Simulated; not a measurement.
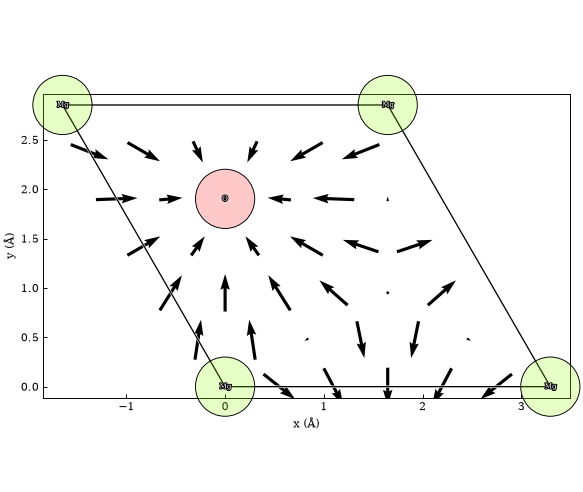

Cl on a two-dimensional sheet of MgO of the honeycomb type (8 atoms of substrate and one adsorbate in a 2 × 2 cell). 
- Cl is moved over the surface cell at a fixed height above a rigid substrate; the origin of the map has the adsorbate above Mg1; the height is held at 2.50 Å.
- Places are given modulo a cell vector. The map is drawn in real space over the plane of the surface.
- Grid: 6 × 6 points; 10 points were computed and 26 follow by symmetry.
- Places are given in fractions of the 1 × 1 surface cell.
- At a fixed height the lowest place need not be the adsorption site.
- Level of theory: DFT PBE+D3(BJ), scalar-relativistic, plane waves, PAW. Settings: cutoff 420 eV, k-mesh 6×6×1, gaussian smearing 0.05 eV, spin-polarised.

In the figure: arrows along the force (downhill), their lengths compressed, labelled circles for the atoms of the top layer, the outline of one cell of the plane.

The arrows alone are given. Where is the energy lowest?

The arrows converge at the top site over a surface O atom, (2/6, 4/6) of the cell vectors (read from the interpolated surface).

The energy map of the same scan:

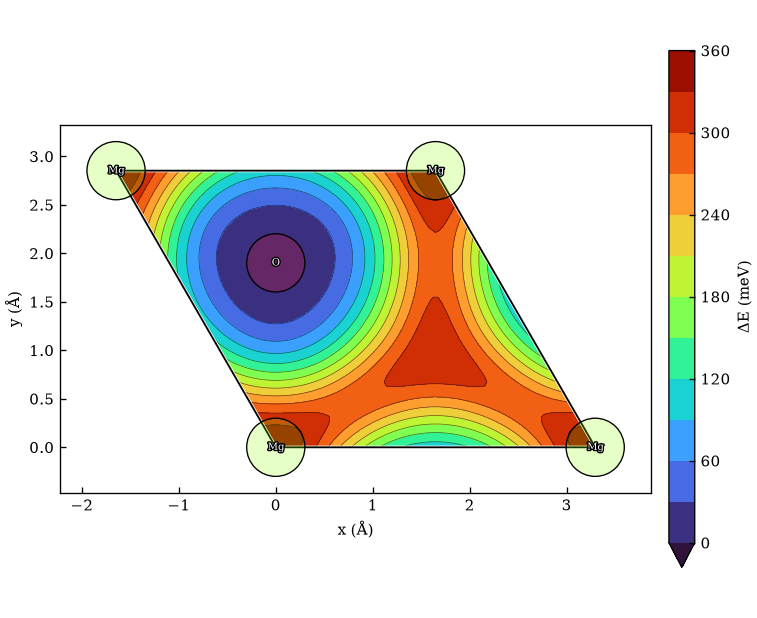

Energies are in meV, from the lowest grid point; between grid points the surface is interpolated.

PAW datasets: the set soft_1.

Timing: a run of the calculation behind this (9 atoms in its input) needed 15 min on one thread of Intel Xeon Platinum 8488C (Sapphire Rapids). Launch command: `dft run input.yaml --threads 1 --pin off --max-ram 3072MiB --backend cpu --events-out ev --progress --plain --runs-dir out`. The host was shared, and the program was a development build.
